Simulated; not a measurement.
# Li2TeH2O (built on the sites of a database entry of LiHO): following an unstable mode, part 3 of 3

Which phase does Li2TeH2O (built on the sites of a database entry of LiHO) fall into along its unstable mode, and how much energy does it gain?

DFT PBEsol, scalar-relativistic, plane waves, PAW.

So far, highest frequency on the path or at a solved wavevector (cm⁻¹): step 2 (phonons on a q mesh) 3565. Also lowest frequency on the path (cm⁻¹): step 2 -314.

The structure was built from a prototype and need not be the compound's stable phase.

**6. Relaxation from the frozen mode**

Starting from the lowest point found, all atoms and the cell are let go, so that strain and other modes of the same symmetry can join in.

input.yaml reads:

```yaml
crystal:
  lattice:
    - [0.0, 0.0, -4.2805578995]
    - [-4.244766006, -4.244766006, 0.0]
    - [-4.244766006, 4.244766006, 0.0]
  atoms:
    - { symbol: Li, position: [0.8612557122, 0.0, 0.0] }
    - { symbol: Li, position: [0.8458382176, 0.5, 0.5] }
    - { symbol: Li, position: [0.8596625334, 0.0, 0.5] }
    - { symbol: Li, position: [0.8474313964, 0.5, 0.0] }
    - { symbol: H, position: [0.5521208443, 0.7453802437, 0.2505324023] }
    - { symbol: H, position: [0.5521208443, 0.2546197563, 0.7494675977] }
    - { symbol: H, position: [0.676827517, 0.1970438743, 0.2438970883] }
    - { symbol: H, position: [0.676827517, 0.8029561257, 0.7561029117] }
    - { symbol: O, position: [0.7814136015, 0.7464566568, 0.2504083515] }
    - { symbol: O, position: [0.7814136015, 0.2535433432, 0.7495916485] }
    - { symbol: Te, position: [0.2825441074, 0.2508852267, 0.2501020177] }
    - { symbol: Te, position: [0.2825441074, 0.7491147733, 0.7498979823] }
kpoints:
  mp_grid: { grid: [8, 6, 6] }
hamiltonian:
  xc: pbesol
scf:
  occupations: { method: gaussian, width: 0.01 }
output:
  forces: true
  stress: true
  eigenvalues: true
relax:
  adjacent_minimum: "off"
  f_tol: 0.002
  max_steps: 120
  cell: { stress_tol: 0.03 }
```

Started as:

```
dft run input.yaml --threads 8 --pin off --max-ram 14336MiB --backend cpu --events-out ev --progress --plain --runs-dir out
```

Numbers of over 12 decimals in the logs are rounded to 6 here.

The program printed:

```text
[...]
Crystal: 12 atoms, lattice volume = 154.255 Å³
Basis set: ecut = 420 eV, 3019 PW (Γ), exchange–correlation on 60×90×90 points (8 copies of the dense FFT grid, shifted against one another)
Bands: 42, of which v1, the nominal top of the filled ones, is band 30 counted from 1 (29 counted from 0)
Symmetry: 2 space group operations
[...]
k-points: 100 of 288 (time reversal used)
[...]
SCF iter   1: F=—  HF=-15804.380962 eV  |F-HF|=—  |Δ(HF+E_count)|=         —  Δρ=7.28e-3  dr2=7.42e-2  ethr=1.77e-3  ⟨swp⟩=8.2  Hψ=21252  notcnv=0  defer=49
[...]
SCF iter   8: F=-15804.354811 eV  HF=-15804.354811 eV  |F-HF|=1.17e-9  |Δ(HF+E_count)|=   1.43e-8  Δρ=1.83e-6  dr2=5.65e-9  ethr=1.67e-10  ⟨swp⟩=11.1  Hψ=19470  notcnv=0
SCF 1 converged in 8 iterations: F = -15804.354811 eV  dr2 = 5.65e-9
[...]
relax step   1: F+E_penalty+E_count = -15804.35481086 eV  Δ(F+E_penalty+E_count) = +0.000e0 eV  max|allowed force component| = 3.339e-1 eV/Å  Δτ_max = 0.0000 Å  P = -0.340 GPa  Ω = 154.255 Å³  (8 SCF iters, dr2 threshold 1.00e-7 eV, accepted)
Crystal: 12 atoms, lattice volume = 153.049 Å³
Basis set: ecut = 420 eV, 2997 PW (Γ), exchange–correlation on 60×90×90 points (8 copies of the dense FFT grid, shifted against one another)
[...]
SCF iter   6: F=-15804.358489 eV  HF=-15804.358488 eV  |F-HF|=6.67e-7  |Δ(HF+E_count)|=   7.24e-6  Δρ=2.75e-5  dr2=1.16e-6  ethr=2.00e-9  ⟨swp⟩=5.2  Hψ=20971  notcnv=0
SCF 2 converged in 6 iterations: F = -15804.358489 eV  dr2 = 1.16e-6
[...]
relax step   2: F+E_penalty+E_count = -15804.35848897 eV  Δ(F+E_penalty+E_count) = -3.678e-3 eV  max|allowed force component| = 2.404e-1 eV/Å  Δτ_max = 0.1702 Å  P = +0.358 GPa  Ω = 153.049 Å³  energy of the carried Pulay correction = +1.843e-3 eV  (6 SCF iters, dr2 threshold 1.20e-6 eV, accepted)
Crystal: 12 atoms, lattice volume = 154.672 Å³
Basis set: ecut = 420 eV, 3021 PW (Γ), exchange–correlation on 60×90×90 points (8 copies of the dense FFT grid, shifted against one another)
[...]
SCF iter   7: F=-15804.404823 eV  HF=-15804.404823 eV  |F-HF|=1.65e-8  |Δ(HF+E_count)|=   7.25e-7  Δρ=6.25e-6  dr2=9.25e-8  ethr=2.00e-9  ⟨swp⟩=7.2  Hψ=17600  notcnv=0
SCF 3 converged in 7 iterations: F = -15804.404823 eV  dr2 = 9.25e-8
relax step   3: F+E_penalty+E_count = -15804.40482331 eV  Δ(F+E_penalty+E_count) = -4.633e-2 eV  max|allowed force component| = 1.093e-1 eV/Å  Δτ_max = 0.0921 Å  P = +0.096 GPa  Ω = 154.672 Å³  energy of the carried Pulay correction = -6.347e-4 eV  (7 SCF iters, dr2 threshold 1.20e-6 eV, accepted)
[... from here on, the SCF cycles and remarks between the steps are left out ...]
relax step   4: F+E_penalty+E_count = -15804.44930421 eV  Δ(F+E_penalty+E_count) = -4.448e-2 eV  max|allowed force component| = 1.697e-1 eV/Å  Δτ_max = 0.1309 Å  P = -0.052 GPa  Ω = 155.568 Å³  energy of the carried Pulay correction = -1.992e-3 eV  (6 SCF iters, dr2 threshold 7.47e-7 eV, accepted)
relax step   5: F+E_penalty+E_count = -15804.53992190 eV  Δ(F+E_penalty+E_count) = -9.062e-2 eV  max|allowed force component| = 4.247e-1 eV/Å  Δτ_max = 0.1953 Å  P = -0.415 GPa  Ω = 156.612 Å³  energy of the carried Pulay correction = -3.564e-3 eV  (6 SCF iters, dr2 threshold 1.20e-6 eV, accepted)
relax step   6: F+E_penalty+E_count = -15804.64401856 eV  Δ(F+E_penalty+E_count) = -1.041e-1 eV  max|allowed force component| = 6.749e-1 eV/Å  Δτ_max = 0.1953 Å  P = -0.751 GPa  Ω = 157.420 Å³  energy of the carried Pulay correction = -4.773e-3 eV  (6 SCF iters, dr2 threshold 1.20e-6 eV, accepted)
relax step   7: F+E_penalty+E_count = -15804.79648386 eV  Δ(F+E_penalty+E_count) = -1.525e-1 eV  max|allowed force component| = 5.258e-1 eV/Å  Δτ_max = 0.1952 Å  P = -0.547 GPa  Ω = 157.476 Å³  energy of the carried Pulay correction = -4.856e-3 eV  (6 SCF iters, dr2 threshold 1.20e-6 eV, accepted)
relax step   8: F+E_penalty+E_count = -15804.94263377 eV  Δ(F+E_penalty+E_count) = -1.461e-1 eV  max|allowed force component| = 2.253e-1 eV/Å  Δτ_max = 0.1950 Å  P = -0.129 GPa  Ω = 157.275 Å³  energy of the carried Pulay correction = -4.556e-3 eV  (7 SCF iters, dr2 threshold 1.20e-6 eV, accepted)
relax step   9: F+E_penalty+E_count = -15805.03407127 eV  Δ(F+E_penalty+E_count) = -9.144e-2 eV  max|allowed force component| = 2.362e-1 eV/Å  Δτ_max = 0.1907 Å  P = -0.282 GPa  Ω = 157.196 Å³  energy of the carried Pulay correction = -4.438e-3 eV  (6 SCF iters, dr2 threshold 1.20e-6 eV, accepted)
relax step  10: F+E_penalty+E_count = -15805.16116657 eV  Δ(F+E_penalty+E_count) = -1.271e-1 eV  max|allowed force component| = 3.099e-1 eV/Å  Δτ_max = 0.2000 Å  P = -0.308 GPa  Ω = 156.322 Å³  energy of the carried Pulay correction = -3.129e-3 eV  (6 SCF iters, dr2 threshold 1.20e-6 eV, accepted)
relax step  11: F+E_penalty+E_count = -15805.25838328 eV  Δ(F+E_penalty+E_count) = -9.722e-2 eV  max|allowed force component| = 2.324e-1 eV/Å  Δτ_max = 0.2000 Å  P = -0.277 GPa  Ω = 155.956 Å³  energy of the carried Pulay correction = -2.577e-3 eV  (6 SCF iters, dr2 threshold 1.20e-6 eV, accepted)
relax step  12: F+E_penalty+E_count = -15805.27739368 eV  Δ(F+E_penalty+E_count) = -1.901e-2 eV  max|allowed force component| = 8.817e-1 eV/Å  Δτ_max = 0.1950 Å  P = +1.409 GPa  Ω = 155.509 Å³  energy of the carried Pulay correction = -1.904e-3 eV  (6 SCF iters, dr2 threshold 1.20e-6 eV, accepted)
relax step  13: F+E_penalty+E_count = -15805.38340471 eV  Δ(F+E_penalty+E_count) = -1.060e-1 eV  max|allowed force component| = 4.585e-1 eV/Å  Δτ_max = 0.2000 Å  P = +0.873 GPa  Ω = 155.400 Å³  energy of the carried Pulay correction = -1.738e-3 eV  (6 SCF iters, dr2 threshold 1.20e-6 eV, accepted)
relax step  14: F+E_penalty+E_count = -15805.48158715 eV  Δ(F+E_penalty+E_count) = -9.818e-2 eV  max|allowed force component| = 3.801e-1 eV/Å  Δτ_max = 0.2000 Å  P = -0.716 GPa  Ω = 156.121 Å³  energy of the carried Pulay correction = -2.826e-3 eV  (7 SCF iters, dr2 threshold 1.20e-6 eV, accepted)
relax step  15: F+E_penalty+E_count = -15805.49903297 eV  Δ(F+E_penalty+E_count) = -1.745e-2 eV  max|allowed force component| = 9.425e-2 eV/Å  Δτ_max = 0.0792 Å  P = +0.217 GPa  Ω = 153.297 Å³  energy of the carried Pulay correction = +1.463e-3 eV  (6 SCF iters, dr2 threshold 1.20e-6 eV, accepted)
[...]
relax step  30: F+E_penalty+E_count = -15805.53549839 eV  Δ(F+E_penalty+E_count) = -2.402e-4 eV  max|allowed force component| = 1.749e-2 eV/Å  Δτ_max = 0.0125 Å  P = +0.015 GPa  Ω = 155.676 Å³  energy of the carried Pulay correction = -1.809e-3 eV  (7 SCF iters, dr2 threshold 8.52e-9 eV, accepted)
relax step  31: F+E_penalty+E_count = -15805.53575677 eV  Δ(F+E_penalty+E_count) = -2.584e-4 eV  max|allowed force component| = 1.924e-2 eV/Å  Δτ_max = 0.0191 Å  P = +0.018 GPa  Ω = 155.678 Å³  energy of the carried Pulay correction = -1.816e-3 eV  (6 SCF iters, dr2 threshold 1.91e-8 eV, accepted)
relax step  32: F+E_penalty+E_count = -15805.53554962 eV  Δ(F+E_penalty+E_count) = +2.071e-4 eV  max|allowed force component| = 2.982e-2 eV/Å  Δτ_max = 0.0569 Å  P = -0.015 GPa  Ω = 155.770 Å³  energy of the carried Pulay correction = -1.896e-3 eV  (7 SCF iters, dr2 threshold 2.31e-8 eV, rejected (line search))
relax step  33: F+E_penalty+E_count = -15805.53526788 eV  Δ(F+E_penalty+E_count) = +4.889e-4 eV  max|allowed force component| = 1.327e-1 eV/Å  Δτ_max = 0.0234 Å  P = -0.078 GPa  Ω = 155.714 Å³  energy of the carried Pulay correction = -1.883e-3 eV  (9 SCF iters, rejected (line search))
relax step  34: F+E_penalty+E_count = -15805.53576278 eV  Δ(F+E_penalty+E_count) = -6.016e-6 eV  max|allowed force component| = 2.234e-3 eV/Å  Δτ_max = 0.0117 Å  P = -0.001 GPa  Ω = 155.728 Å³  energy of the carried Pulay correction = -1.888e-3 eV  (8 SCF iters, accepted)
relax step  35: F+E_penalty+E_count = -15805.53578040 eV  Δ(F+E_penalty+E_count) = -1.762e-5 eV  max|allowed force component| = 9.212e-3 eV/Å  Δτ_max = 0.0234 Å  P = -0.008 GPa  Ω = 155.753 Å³  energy of the carried Pulay correction = -1.907e-3 eV  (8 SCF iters, dr2 threshold 3.12e-10 eV, accepted)
relax step  36: F+E_penalty+E_count = -15805.53575761 eV  Δ(F+E_penalty+E_count) = +2.278e-5 eV  max|allowed force component| = 3.472e-3 eV/Å  Δτ_max = 0.0039 Å  P = +0.001 GPa  Ω = 155.773 Å³  energy of the carried Pulay correction = -1.931e-3 eV  (6 SCF iters, dr2 threshold 5.30e-9 eV, accepted)
relax step  37: F+E_penalty+E_count = -15805.53575823 eV  Δ(F+E_penalty+E_count) = -6.138e-7 eV  max|allowed force component| = 3.397e-4 eV/Å  Δτ_max = 0.0015 Å  P = -0.001 GPa  Ω = 155.783 Å³  energy of the carried Pulay correction = -1.942e-3 eV  (6 SCF iters, dr2 threshold 7.53e-10 eV, accepted)
relax step  38: F+E_penalty+E_count = -15805.53946612 eV  Δ(F+E_penalty+E_count) = -3.708e-3 eV  max|allowed force component| = 1.601e-3 eV/Å  Δτ_max = 0.0000 Å  P = +0.032 GPa  Ω = 155.783 Å³  stress off target by 9.31e-2 GPa  SCF on the basis re-selected at this cell (its energy is not comparable with the rows above)  (6 SCF iters)
relax step  39: F+E_penalty+E_count = -15805.53950055 eV  Δ(F+E_penalty+E_count) = -3.443e-5 eV  max|allowed force component| = 4.049e-3 eV/Å  Δτ_max = 0.0140 Å  P = +0.005 GPa  Ω = 156.101 Å³  energy of the carried Pulay correction = -3.314e-4 eV  (7 SCF iters, dr2 threshold 2.17e-8 eV, accepted)
relax step  40: F+E_penalty+E_count = -15805.53924595 eV  Δ(F+E_penalty+E_count) = +2.546e-4 eV  max|allowed force component| = 1.353e-2 eV/Å  Δτ_max = 0.0314 Å  P = -0.018 GPa  Ω = 156.270 Å³  energy of the carried Pulay correction = -5.367e-4 eV  (7 SCF iters, dr2 threshold 2.88e-9 eV, rejected (line search))
relax step  41: F+E_penalty+E_count = -15805.53944356 eV  Δ(F+E_penalty+E_count) = +5.700e-5 eV  max|allowed force component| = 4.995e-3 eV/Å  Δτ_max = 0.0153 Å  P = -0.001 GPa  Ω = 156.210 Å³  energy of the carried Pulay correction = -4.742e-4 eV  (8 SCF iters, accepted)
relax step  42: F+E_penalty+E_count = -15805.53944183 eV  Δ(F+E_penalty+E_count) = +1.734e-6 eV  max|allowed force component| = 3.650e-3 eV/Å  Δτ_max = 0.0036 Å  P = +0.001 GPa  Ω = 156.221 Å³  energy of the carried Pulay correction = -4.805e-4 eV  (6 SCF iters, dr2 threshold 1.56e-9 eV, accepted)
relax step  43: F+E_penalty+E_count = -15805.53942886 eV  Δ(F+E_penalty+E_count) = +1.296e-5 eV  max|allowed force component| = 4.363e-4 eV/Å  Δτ_max = 0.0013 Å  P = -0.001 GPa  Ω = 156.232 Å³  energy of the carried Pulay correction = -5.003e-4 eV  (6 SCF iters, dr2 threshold 8.33e-10 eV, accepted)
[...]
SCF iter   5: F=-15805.539974 eV  HF=-15805.539974 eV  |F-HF|=5.46e-11  |Δ(HF+E_count)|=  1.42e-10  Δρ=1.92e-7  dr2=3.93e-11  ethr=1.00e-12  ⟨swp⟩=5.3  Hψ=13581  notcnv=0
SCF 44 converged in 5 iterations: F = -15805.539974 eV  dr2 = 3.93e-11
relax step  44: F+E_penalty+E_count = -15805.53997433 eV  Δ(F+E_penalty+E_count) = -5.455e-4 eV  max|allowed force component| = 4.344e-4 eV/Å  Δτ_max = 0.0000 Å  P = +0.001 GPa  Ω = 156.232 Å³  stress off target by 1.94e-2 GPa  SCF on the basis re-selected at this cell (its energy is not comparable with the rows above)  (5 SCF iters)
[...]
SCF converged after 5 iterations
Free energy (F): -15805.539974 eV
[...]
Internal energy: -15805.539974 eV  (E = F + TS)
E sigma→0 (E₀):  -15805.539974 eV
Fermi energy:    5.392935 eV
[...]
--- Forces (eV/Å), atoms counted from 1 ---
  atom   1  Li    -0.00000000    -0.00000000    -0.00001346
  atom   2  Li    -0.00000000    -0.00000000    -0.00015610
  atom   3  Li     0.00000000    -0.00000000     0.00034279
  atom   4  Li     0.00000000     0.00000000    -0.00013711
  atom   5  H     -0.00014093     0.00005804    -0.00023207
  atom   6  H      0.00014093    -0.00005804    -0.00023207
  atom   7  H     -0.00015626    -0.00012161     0.00000394
  atom   8  H      0.00015626     0.00012161     0.00000394
  atom   9  O      0.00043441     0.00017985     0.00012419
  atom  10  O     -0.00043441    -0.00017985     0.00012419
  atom  11  Te     0.00026694    -0.00011809     0.00008559
  atom  12  Te    -0.00026694     0.00011809     0.00008559
  max |Σ_I F_I| component: 6.00e-7 eV/Å
--- Stress (GPa, compression-positive) ---
       -0.019389      -0.001207       0.000000
       -0.001207       0.009281       0.000000
        0.000000       0.000000       0.012227
  P = ⅓ Tr σ = 0.0007 GPa (0.007 kbar)
--- Band table (eV; the first three rows and the last of 100) ---
  k-point 0: bands = [... 26 lower, 3.0230, 3.0671, 3.9278, 4.8500, 5.9359, 6.7653, 7.3884, 7.5843, ... 8 higher]
  k-point 1: bands = [... 26 lower, 2.9228, 3.0877, 3.8270, 4.3527, 6.1179, 7.2742, 7.4956, 7.7795, ... 8 higher]
  k-point 2: bands = [... 26 lower, 2.7584, 3.1623, 3.5085, 3.6137, 6.7647, 7.6987, 7.7332, 8.2395, ... 8 higher]
  k-point 99: bands = [... 26 lower, 3.4387, 3.4467, 4.1157, 4.3981, 7.8278, 8.0953, 8.4116, 8.7228, ... 8 higher]
--- Relaxed structure (41 steps of the walk, 37 accepted, 3 SCFs on fresh bases) ---
  F+E_penalty+E_count = -15805.53997433 eV   max|allowed force component| = 4.344e-4 eV/Å   (the final SCF, on the basis selected at the relaxed cell)
  cell:  # Å, volume = 156.2323 Å³
    - [-2.867223629658547e-17, 4.434429577545134e-18, -4.873392]
    - [-3.873378, -4.057182, -2.40351422493312e-17]
    - [-3.952594, 4.136398, -3.2829844420729557e-17]
  atoms:
    - { symbol: Li, position: [0.892713, 2.552202251187063e-18, 2.5522022511870633e-18] }
    - { symbol: Li, position: [0.893435, 0.500000, 0.5] }
    - { symbol: Li, position: [0.923512, -5.842277236306489e-17, 0.500000] }
    - { symbol: Li, position: [0.934269, 0.5, -3.8907122900553294e-18] }
    - { symbol: H, position: [0.645792, 0.753456, 0.246277] }
    - { symbol: H, position: [0.645792, 0.246544, 0.753723] }
    - { symbol: H, position: [0.324032, -0.027157, 0.216711] }
    - { symbol: H, position: [0.324032, 1.027157, 0.783289] }
    - { symbol: O, position: [0.846984, 0.754754, 0.244950] }
    - { symbol: O, position: [0.846984, 0.245246, 0.755050] }
    - { symbol: Te, position: [0.361229, 0.270383, 0.264814] }
    - { symbol: Te, position: [0.361229, 0.729617, 0.735186] }
```

Wall time 1.8 min (8 threads of AMD EPYC 9R45, shared host); peak memory 1.1 GiB.

The steps of the relaxation (22 of 44):

```
step  energy less that of the first step (eV)  largest force component (eV/Å)  pressure (GPa)  volume (Å³)
   1                                   0.0000                          0.3339           -0.34       154.25
   3                                  -0.0500                          0.1093            0.10       154.67
   5                                  -0.1851                          0.4247           -0.42       156.61
   7                                  -0.4417                          0.5258           -0.55       157.48
   9                                  -0.6793                          0.2362           -0.28       157.20
  11                                  -0.9036                          0.2324           -0.28       155.96
  13                                  -1.0286                          0.4585            0.87       155.40
  15                                  -1.1442                          0.0943            0.22       153.30
  17                                  -1.1509                          0.0464           -0.06       154.08
  19                                  -1.1513                          0.0035            0.01       153.90
  21                                  -1.1512                          0.0004            0.00       153.96
  24                                  -1.1776                          0.1421            0.14       155.45
  26                                  -1.1803                          0.0017            0.01       155.46
  28                                  -1.1800                          0.0503           -0.09       155.89
  30                                  -1.1807                          0.0175            0.02       155.68
  32                                  -1.1807                          0.0298           -0.02       155.77
  34                                  -1.1810                          0.0022            0.00       155.73
  36                                  -1.1809                          0.0035            0.00       155.77
 38*                                  -1.1847                          0.0016            0.03       155.78
  40                                  -1.1844                          0.0135           -0.02       156.27
  42                                  -1.1846                          0.0037            0.00       156.22
 44*                                  -1.1852                          0.0004            0.00       156.23
```

Relaxation steps marked * repeat the geometry before them on a plane-wave basis chosen anew for their cell, so energy and pressure can jump there. Other such steps can lie between the rows shown. Relaxation steps 24, 32, 33, 40 were tried and not accepted.

Forces are held to the 2 operations that the run works with; a distortion that breaks them can't arise in this run.

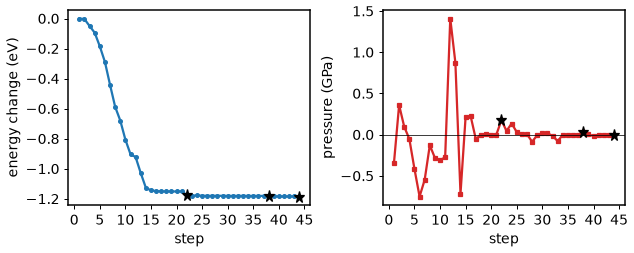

Energy and pressure along the relaxation. Stars mark steps on a basis chosen anew.

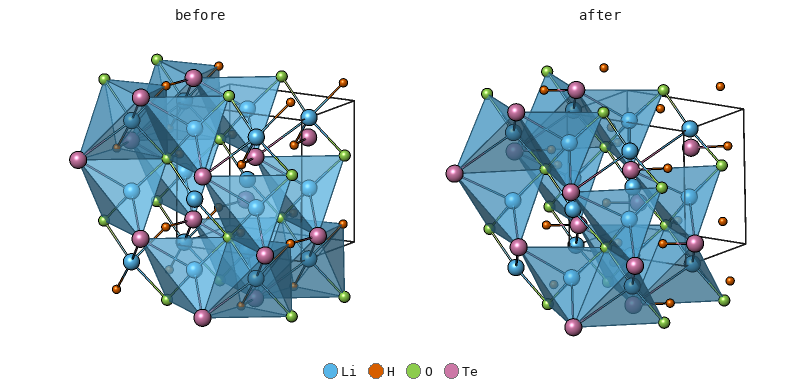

The structure before and after the relaxation, drawn at the same scale. Bonds to atoms that aren't drawn are left out.

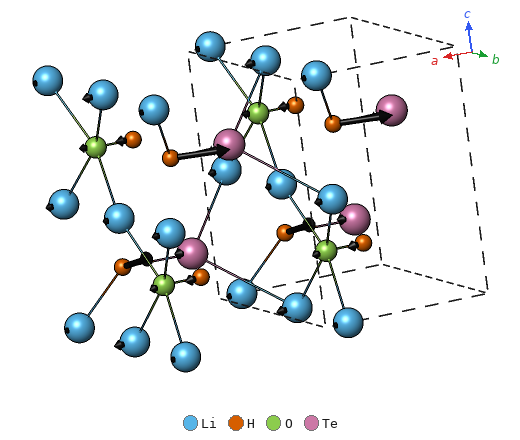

Displacements in the relaxation, scaled, measured against the changing cell; the longest in the cell stands for 2.13 Å. 2×1×1 cells are drawn. Some periodic images of atoms are drawn too.

```
     cell as run  before  after   change
           a (Å)   4.281  4.873  +13.8 %
           b (Å)   6.003  5.609   -6.6 %
           c (Å)   6.003  5.721   -4.7 %
           α (°)   90.00  92.63   +2.9 %
volume (Å³/atom)   12.85  13.02   +1.3 %
```

The atoms that moved most (Å, as changes of fractional coordinates times the final cell):

| atom | dx | dy | dz | length |
| --- | --- | --- | --- | --- |
| H7 | 0.976 | 0.797 | 1.719 | 2.132 |
| H8 | -0.976 | -0.797 | 1.719 | 2.132 |
| H5 | -0.014 | -0.050 | -0.456 | 0.459 |
| H6 | 0.014 | 0.050 | -0.456 | 0.459 |
| Li4 | 0.000 | 0.000 | -0.423 | 0.423 |
| Te12 | 0.134 | 0.018 | -0.383 | 0.407 |
| Te11 | -0.134 | -0.018 | -0.383 | 0.407 |
| O10 | 0.011 | 0.056 | -0.320 | 0.325 |

Final coordinates:

```xyz
12
Lattice="0.0000 0.0000 -4.8734 -3.8734 -4.0572 0.0000 -3.9526 4.1364 0.0000" Properties=species:S:1:pos:R:3 pbc="T T T"
Li    0.0000    0.0000   -4.3505
Li   -3.9130    0.0396   -4.3541
Li   -1.9763    2.0682   -4.5006
Li   -1.9367   -2.0286   -4.5531
H    -3.8919   -2.0382   -3.1472
H    -3.9341    2.1174   -3.1472
H    -0.7514    1.0066   -1.5791
H    -7.0746   -0.9274   -1.5791
O    -3.8916   -2.0490   -4.1277
O    -3.9343    2.1282   -4.1277
Te   -2.0940   -0.0016   -1.7604
Te   -5.7320    0.0808   -1.7604
```

Numbers from this step:

```yaml
pressure: 7.06e-4 GPa
gap_on_the_k_mesh: 1.086 eV
volume_per_atom: 13.02 Å³
```

The distorted start has space group P2; the relaxation ends in P2.

**7. Results**

```yaml
unstable_mode_of_the_parent: q = (-0.5, -0.5, 0), 314i cm⁻¹
depth_at_the_lowest_point_sampled: 1.92 meV/atom
largest_atomic_shift_at_that_point: 0.32 Å
space_group_reached_within_0p01_a: P2
energy_gained_over_the_parent_first_relaxation_on_the_mesh_of_the_frozen_mode: 101 meV/atom
volume_per_atom_phase_reached: 13.0 Å³
gap_on_the_k_mesh_phase_reached: 1.09 eV
```

What this shows: Along this mode the structure falls into P2, 101 meV/atom below the parent. At the parent's cell the well is 1.916 meV/atom deep on the steps tried, with its lowest point at a shift of 0.32 Å. Relaxing atoms and cell changes the gain by +98.76 meV/atom against the lowest step (energies at zero smearing). Most of the total comes from this relaxation. The modes of the phase reached were not computed on this path. Of the 6 patterns followed to their end from this parent, this one reaches the lowest energy. Another end point lies within 1 meV/atom; how such a difference moves with mesh and cutoff was not tested. Each path keeps the symmetry of its pattern, so a lower phase may lie along a pattern not tried. The program warns that the interpolation holds no quadrupole term, so branches close to Γ can be off in this crystal. Spin-orbit coupling is left out, which can matter for the heavy elements here. A phonon run warned that its eigensolver left some bands unconverged in a pass. The starting cell was built on a prototype and not taken from a measurement, so the phase need not exist.

[Logs are printed without paths, hosts, clocks, repeated set-up lines and the standing remarks that a program may print on its own settings, such as how far it seeks lower states.]

[Hosts, paths, dates, database ids (printed as entryN), source tags and the programs' standing remarks are cut or masked in the printed files.]
